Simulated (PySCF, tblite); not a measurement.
**C6H9FGeS: geometry, infrared bands and NMR shifts**

Aim: predict the infrared bands and NMR shifts of C6H9FGeS (`CCc1c(F)cs[c]1[GeH3]`).

Programs: tblite 0.8.0 and PySCF 2.14.0, with density-fitted response routines of our own. Each step states its level of theory. These are calculated values for one molecule in the gas phase, unless marked as measured. Atoms count from 0, in the outputs and in this text.

**1. The molecule as given**

18 atoms, charge 0, multiplicity 1; geometry from: force field or distance geometry start.

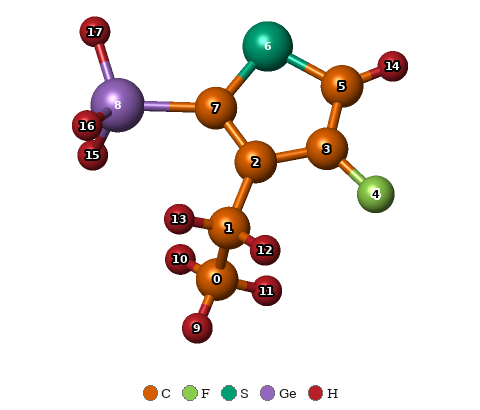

The starting geometry (carbon orange, fluorine green, sulfur teal, germanium purple, hydrogen red), atoms numbered.

**2. Relaxing the molecule with GFN2-xTB**

What the job is given:

```
{"job": {"kind": "relax", "xc": "GFN2-xTB", "basis": "xTB"}, "charge": 0, "multiplicity": 1}
C     -0.874400    -1.850500     0.629100
C     -0.555500    -1.104500    -0.671700
C     -0.375100     0.360300    -0.403200
C     -1.453100     1.282700    -0.469800
F     -2.720600     0.917400    -0.780300
C     -1.109700     2.578000    -0.137600
S      0.534400     2.604400     0.236400
C      0.820300     0.970500    -0.017900
Ge     2.513400     0.102700     0.274500
H     -1.007700    -2.932000     0.422700
H     -0.068200    -1.721000     1.368900
H     -1.835000    -1.464700     1.062900
H     -1.372500    -1.272800    -1.387200
H      0.382000    -1.531000    -1.104300
H     -1.778600     3.435500    -0.109900
H      2.428900    -0.751200     1.573600
H      2.853800    -0.795900    -0.933400
H      3.608900     1.178400     0.435500
```

Run with:

```bash
$ OMP_NUM_THREADS=1 python probes_run.py task.json out
```

The driver reads the jobs from task.json and runs them one after another.

Output:

```text
step      E/eV     max force
  0    -743.17279    2.192
  1    -743.32882    0.664
  2    -743.36941    0.461
  3    -743.38492    0.307
  4    -743.39604    0.365
  5    -743.40310    0.264
  6    -743.40603    0.096
  7    -743.40680    0.076
  8    -743.40724    0.068
  9    -743.40772    0.064
 10    -743.40822    0.067
 11    -743.40872    0.062
 12    -743.40933    0.065
 13    -743.40993    0.060
 14    -743.41035    0.048
 15    -743.41060    0.037
 16    -743.41088    0.048
 17    -743.41131    0.073
 18    -743.41186    0.076
 19    -743.41228    0.047
 20    -743.41247    0.027
 21    -743.41256    0.020
 22    -743.41266    0.029
 23    -743.41279    0.029
 24    -743.41292    0.032
 25    -743.41303    0.032
 26    -743.41313    0.027
 27    -743.41324    0.029
 28    -743.41335    0.033
 29    -743.41345    0.030
 30    -743.41353    0.022
 31    -743.41362    0.025
 32    -743.41370    0.023
 33    -743.41376    0.015
 34    -743.41379    0.014
 35    -743.41382    0.014
 36    -743.41385    0.014
 37    -743.41388    0.010
 38    -743.41390    0.012
 39    -743.41392    0.010
 40    -743.41393    0.009
```

Hardware: 1 thread of Intel Xeon at 2.50GHz, shared host.

Along the way: (not every step is listed)

```tsv
step	energy from step 0 (eV)	largest force (eV/Å)
0	0.0000	2.1923
1	-0.1560	0.6636
2	-0.1966	0.4609
3	-0.2121	0.3071
4	-0.2233	0.3648
5	-0.2303	0.2639
6	-0.2332	0.0957
7	-0.2340	0.0760
8	-0.2345	0.0680
10	-0.2354	0.0672
12	-0.2365	0.0645
14	-0.2376	0.0483
16	-0.2381	0.0478
18	-0.2391	0.0756
20	-0.2397	0.0269
22	-0.2399	0.0286
24	-0.2401	0.0315
26	-0.2403	0.0270
28	-0.2406	0.0327
30	-0.2407	0.0225
32	-0.2409	0.0234
34	-0.2410	0.0143
35	-0.2410	0.0141
36	-0.2411	0.0141
37	-0.2411	0.0105
38	-0.2411	0.0116
39	-0.2411	0.0103
40	-0.2411	0.0089
```

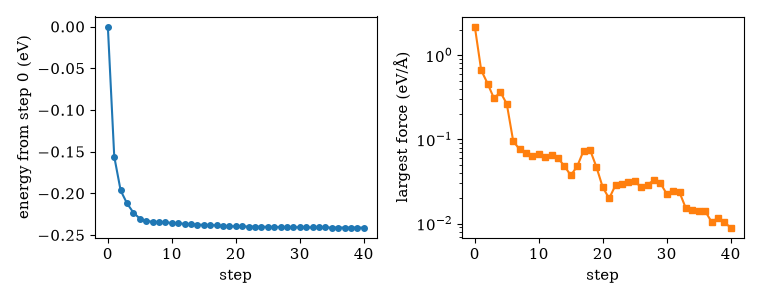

Energy and force, step by step.

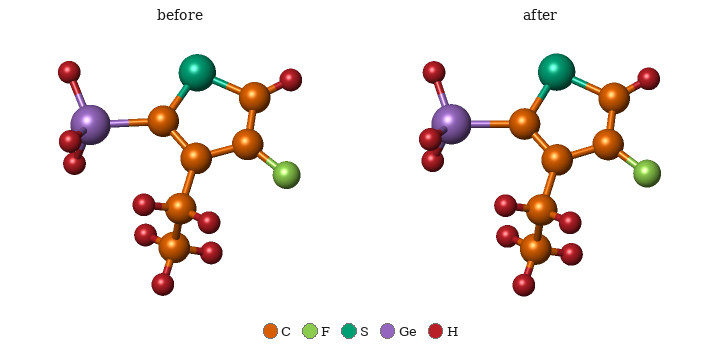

Before and after, at one scale.

Close pairs (by a distance rule), those that changed most:

```tsv
bond	before (Å)	after (Å)	change (Å)
Ge8–H15	1.557	1.493	-0.063
Ge8–H17	1.544	1.488	-0.056
S6–C7	1.678	1.733	+0.055
Ge8–H16	1.543	1.493	-0.051
C0–H11	1.122	1.088	-0.035
C2–C7	1.396	1.366	-0.031
C5–S6	1.686	1.711	+0.025
C1–H13	1.117	1.094	-0.023
```

The end geometry stands in the next job.

**3. Infrared spectrum with GFN2-xTB**

What the job is given:

```
{"job": {"kind": "ir", "xc": "GFN2-xTB", "basis": "xTB"}, "charge": 0, "multiplicity": 1}
C     -0.908323    -1.874069     0.632257
C     -0.574755    -1.127256    -0.659124
C     -0.396873     0.333073    -0.394556
C     -1.445561     1.283770    -0.461149
F     -2.696748     0.948367    -0.824326
C     -1.085964     2.552990    -0.139052
S      0.575410     2.616832     0.265137
C      0.775772     0.917223    -0.009052
Ge     2.516979     0.125865     0.270146
H     -1.020952    -2.937009     0.434550
H     -0.110532    -1.735491     1.361117
H     -1.837107    -1.501368     1.058501
H     -1.381939    -1.266880    -1.380924
H      0.351089    -1.528961    -1.082226
H     -1.695784     3.432902    -0.119375
H      2.524459    -0.719172     1.501521
H      2.891943    -0.737800    -0.888191
H      3.510128     1.223303     0.423089
```

Output:

```text
mode    cm-1     km/mol
  1     -35.2      0.02
  2      70.8      0.15
  3      85.1      0.28
  4     126.0      0.17
  5     154.0      0.14
  6     194.6      0.19
  7     252.1      3.24
  8     259.5      2.92
  9     278.6     12.59
 10     342.4      0.43
 11     413.5      2.14
 12     459.0      0.57
 13     521.6     74.89
 14     530.3     11.52
 15     545.2    103.20
 16     591.2      8.87
 17     645.1      2.38
 18     733.0     18.78
 19     771.8    395.27
 20     794.8     11.19
 21     843.3     94.08
 22     844.7     56.65
 23     859.1     50.42
 24     880.9     18.44
 25     929.5     23.26
 26    1013.8     14.94
 27    1078.9      6.39
 28    1085.8      0.44
 29    1098.6     65.98
 30    1158.3     39.66
 31    1236.5      3.60
 32    1314.4      4.36
 33    1405.2     10.74
 34    1409.4     49.54
 35    1461.8      1.26
 36    1483.9     49.35
 37    1493.7      1.45
 38    1497.5     16.19
 39    1571.3     11.84
 40    2015.7    139.83
 41    2081.6    381.87
 42    2119.4    335.17
 43    2943.9     32.64
 44    2984.0      8.95
 45    3012.7     46.04
 46    3037.1     27.47
 47    3041.5     33.83
 48    3178.0      0.78
```

Hardware: 1 thread of Intel Xeon at 2.50GHz, shared host.

Which atoms move in the most intense modes:

```tsv
cm⁻¹	km/mol	atoms
522	74.9	H17 40 %, H16 26 %, H15 13 %, S6 11 %
545	103.2	H15 36 %, H16 25 %, C7 16 %, H17 11 %
772	395.3	H17 34 %, H16 32 %, H15 29 %
843	94.1	H17 47 %, H16 32 %, H15 17 %
1099	66.0	H14 49 %, C5 23 %, C3 13 %
2016	139.8	H15 44 %, H16 39 %, H17 17 %
2082	381.9	H15 49 %, H16 48 %
2119	335.2	H17 81 %, H16 11 %
```

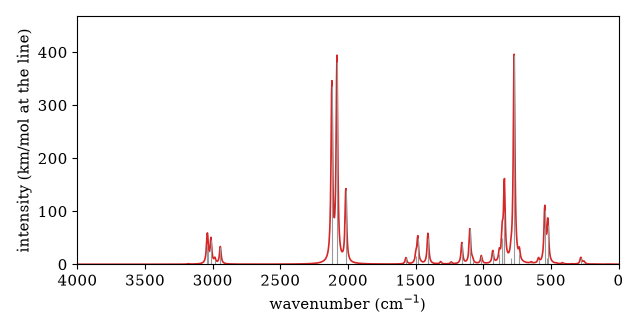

The infrared spectrum from these modes, unscaled. Lines are broadened to a width of 14 cm⁻¹ (Lorentzian).

**4. Shielding tensors: PBE0/pcSseg-1**

Settings changed since step 3:

```diff
@@ -1,2 +1,2 @@
-{"job": {"kind": "ir", "xc": "GFN2-xTB", "basis": "xTB"}, "charge": 0, "multiplicity": 1}
+{"job": {"kind": "nmr", "xc": "PBE0", "basis": "pcSseg-1"}, "charge": 0, "multiplicity": 1}
 C     -0.908323    -1.874069     0.632257
```

Level: GIAO PBE0/pcSseg-1 NMR shielding, non-relativistic, gas phase.

Output:

```text
coarse grid: 72360 points
cycle   1  E = -2807.9354677171  dE =  7.609e-01  |g| = 9.597e-01  |ddm| = 4.288e+00
cycle   2  E = -2807.9024518910  dE =  3.302e-02  |g| = 1.009e+00  |ddm| = 1.205e+00
cycle   3  E = -2808.0169865135  dE = -1.145e-01  |g| = 1.205e-01  |ddm| = 7.684e-01
cycle   4  E = -2808.0189107918  dE = -1.924e-03  |g| = 6.376e-02  |ddm| = 1.667e-01
cycle   5  E = -2808.0197026897  dE = -7.919e-04  |g| = 1.435e-02  |ddm| = 7.248e-02
cycle   6  E = -2808.0197528908  dE = -5.020e-05  |g| = 4.870e-03  |ddm| = 1.738e-02
cycle   7  E = -2808.0197575634  dE = -4.673e-06  |g| = 1.004e-03  |ddm| = 5.183e-03
final grid: 151984 points
cycle   8  E = -2808.0197443978  dE =  4.635e-07  |g| = 1.774e-03  |ddm| = 3.812e-03
cycle   9  E = -2808.0197422255  dE =  2.172e-06  |g| = 3.364e-03  |ddm| = 5.435e-03
cycle  10  E = -2808.0197451938  dE = -2.968e-06  |g| = 2.282e-04  |ddm| = 3.656e-03
cycle  11  E = -2808.0197452061  dE = -1.232e-08  |g| = 3.198e-05  |ddm| = 2.387e-04
cycle  12  E = -2808.0197452063  dE = -2.069e-10  |g| = 1.011e-05  |ddm| = 4.206e-05
converged SCF energy = -2808.0197452063

GIAO shielding tensors (ppm)
atom      isotropic    diamagn.    paramagn.     s11        s22        s33       span
  0 C      167.901     247.439     -79.538    154.538    163.732    185.433     30.895
  1 C      161.686     244.898     -83.211    147.668    165.830    171.561     23.894
  2 C       40.321     260.477    -220.156    -39.264     16.292    143.933    183.197
  3 C       20.658     248.104    -227.446    -42.685     44.343     60.316    103.001
  4 F      312.855     474.986    -162.131    202.414    318.257    417.895    215.481
  5 C       68.300     267.104    -198.804      1.528     53.683    149.688    148.160
  6 S      304.539    1058.283    -753.744    109.535    367.179    436.904    327.369
  7 C       56.106     265.264    -209.157    -17.976     35.628    150.667    168.643
  8 Ge    1584.446    2754.954   -1170.508   1527.737   1549.238   1676.364    148.627
  9 H       30.445      28.673       1.772     26.340     26.490     38.505     12.165
 10 H       30.551      31.108      -0.557     24.889     31.896     34.867      9.979
 11 H       30.491      30.228       0.264     25.608     29.717     36.149     10.541
 12 H       28.722      30.346      -1.624     23.985     27.790     34.392     10.407
 13 H       29.057      31.764      -2.707     23.903     29.852     33.416      9.514
 14 H       24.828      30.760      -5.932     21.427     25.038     28.020      6.593
 15 H       27.448      28.928      -1.480     20.316     23.072     38.955     18.639
 16 H       27.435      28.990      -1.555     20.201     23.172     38.932     18.730
 17 H       27.787      28.696      -0.909     19.910     23.901     39.551     19.641
```

It took 2.9 min on 1 thread of Intel Xeon at 2.50GHz, shared host; peak memory 1 GiB.

Shifts follow as δ = σ(reference) − σ, with reference shieldings (ppm) from runs at the same level and on the same kind of geometry: 1H TMS 31.72, 13C TMS 186.9, 19F CFCl3 170.9, 33S CS2 504, 73Ge GeMe4 1331. The references are single molecules in the gas phase, so shifts against H2O, NH3, PH3, H3PO4 or CFCl3 are not on the usual liquid scales and can be off by tens of ppm. Atoms listed in one row are averaged.

```tsv
atoms	environment	σ (ppm)	δ (ppm)
C3	aromatic carbon bearing fluorine	20.7	166.3
C2	substituted aromatic carbon	40.3	146.6
C7	substituted aromatic carbon next to the ring sulfur	56.1	130.8
C5	aromatic CH next to the ring sulfur	68.3	118.6
C1	sp3 CH2 on an aromatic ring	161.7	25.2
C0	methyl carbon	167.9	19.0
H14	hydrogen on an aromatic CH next to the ring sulfur	24.83	6.89
H15, H16, H17	hydrogen on a germanium bonded to C	27.56	4.16
H12, H13	hydrogen on an sp3 CH2 on an aromatic ring	28.89	2.83
H9, H10, H11	hydrogen on a methyl carbon	30.50	1.22
F4	aryl fluorine	312.9	-141.9
S6	aromatic ring sulfur	305	199
Ge8	germanium bonded to C, 3 H	1584	-253
```

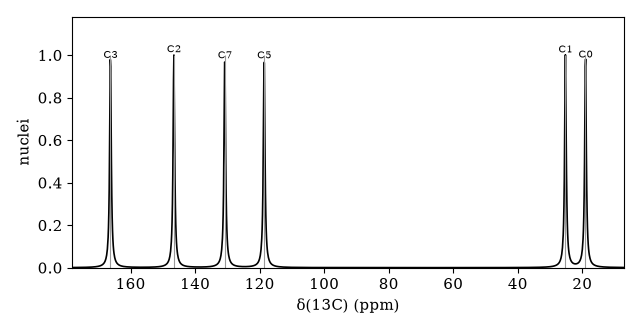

13C lines at the computed shifts, without couplings. Lines are broadened to a width of 0.59 ppm (Lorentzian).

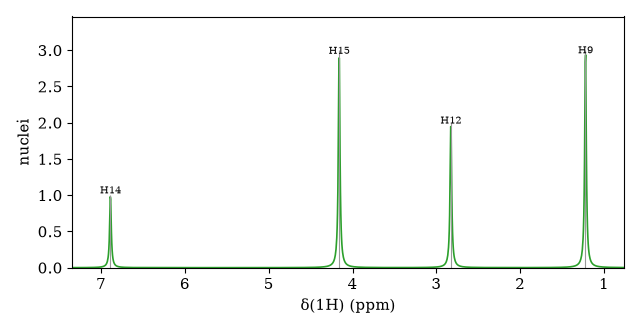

1H lines at the computed shifts, without couplings. Lines are broadened to a width of 0.02 ppm (Lorentzian).

Charges from the same density, by scheme (e):

```tsv
atoms	Mulliken	IAO	Hirshfeld	ESP fit
C0	-0.27	-0.41	-0.12	-0.19
C1	-0.14	-0.26	-0.07	0.13
C2	-0.23	-0.04	-0.03	-0.10
C3	0.40	0.25	0.06	0.28
F4	-0.28	-0.27	-0.08	-0.17
C5	-0.31	-0.37	-0.11	-0.42
S6	0.30	0.36	0.10	0.08
C7	-0.64	-0.41	-0.13	-0.21
Ge8	0.41	0.49	0.30	0.21
```

IAO charges:

C0 -0.41; C1 -0.26; C2 -0.04; C3 0.25; F4 -0.27; C5 -0.37; S6 0.36; C7 -0.41; Ge8 0.49; H9 0.14; H10 0.14; H11 0.15; H12 0.15; H13 0.14; H14 0.19; H15 -0.09; H16 -0.09; H17 -0.08

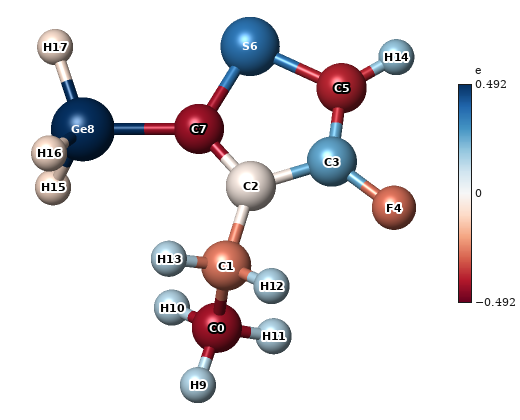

IAO charges, as colours on the atoms.

Mayer bond orders: C0–C1 1.04, C1–C2 1.07, C2–C3 1.24, C3–F4 0.95, C3–C5 1.60, C5–S6 1.15, S6–C7 1.17, C7–Ge8 0.79, C7–C2 1.53.

Ring of atoms C2, C3, C5, S6, C7: NICS(0) -13.9, NICS(1) -11.1, NICS(1)zz -24.3 ppm (means of both faces).

The fields below are evaluated on a grid from the run's orbitals.

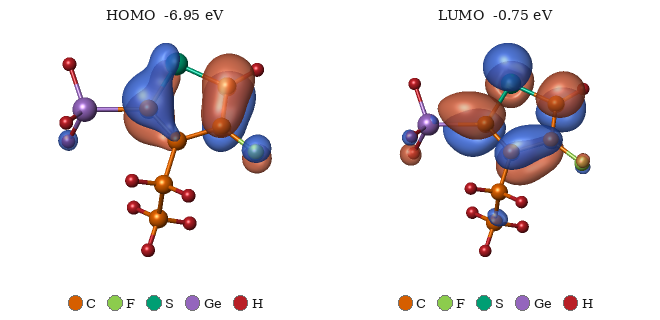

Frontier orbitals at PBE0/pcSseg-1; each surface holds 70 % of the orbital's density, blue and red mark the sign.

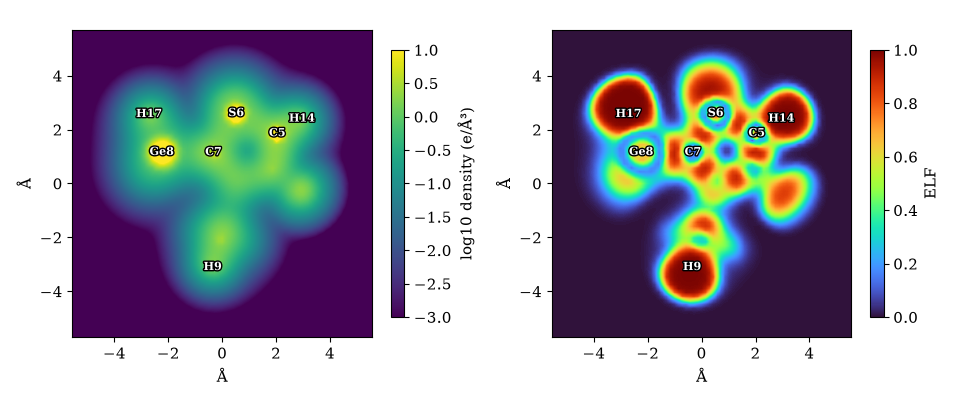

Density (left) and ELF (right) in a plane through or near 7 of the atoms.

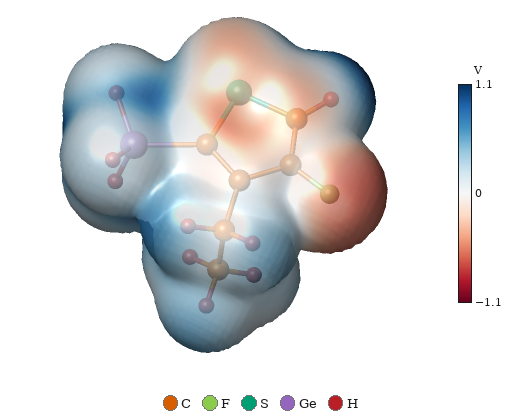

The potential that a unit positive charge feels on the 0.002 e/bohr³ surface, from -0.68 V near F4 to 1.10 V near H14.

**5. What came out**

```
                                                              quantity                                       value
                             strongest single infrared mode (GFN2-xTB)                        772 cm⁻¹, 395 km/mol
                                          zero-point energy (GFN2-xTB)                               78.4 kcal/mol
                                13C shifts against TMS (PBE0/pcSseg-1)  166.3, 146.6, 130.8, 118.6, 25.2, 19.0 ppm
1H shifts against TMS (PBE0/pcSseg-1, means over atoms taken as alike)                  6.89, 4.16, 2.83, 1.22 ppm
                              19F shifts against CFCl3 (PBE0/pcSseg-1)                                  -141.9 ppm
                                33S shifts against CS2 (PBE0/pcSseg-1)                                     199 ppm
                             73Ge shifts against GeMe4 (PBE0/pcSseg-1)                                    -253 ppm
                                 surface potential, least and greatest                          -0.68 V and 1.10 V
```

In words: Over 40 steps the energy fell by 0.241 eV; of the close pairs, Ge8–H15 changed most, 1.557 to 1.493 Å. The lowest mode is imaginary (35i cm⁻¹), so the xTB geometry is not a minimum. The strongest single mode, at 772 cm⁻¹, has its largest shares on H17, H16 and H15 (the list is cut at 3 atoms). GFN2-xTB is a fitted tight-binding method: band positions and strengths are rough. Its intensities can rank the bands wrongly. At PBE0/pcSseg-1: Shielding is most anisotropic at S6 (span 327 ppm, paramagnetic term -754 ppm). NICS(1)zz of -24 ppm above the planar ring from C2 marks a diatropic (aromatic) ring current. At PBE0/pcSseg-1, counted by nearest atom on the grid, the HOMO lies on C5, C7 about 28 % each; C3 17 %, the LUMO on C7 25 %; S6 19 %. Spin-orbit coupling is left out, which matters for shieldings and couplings at and beside the heavy atoms.
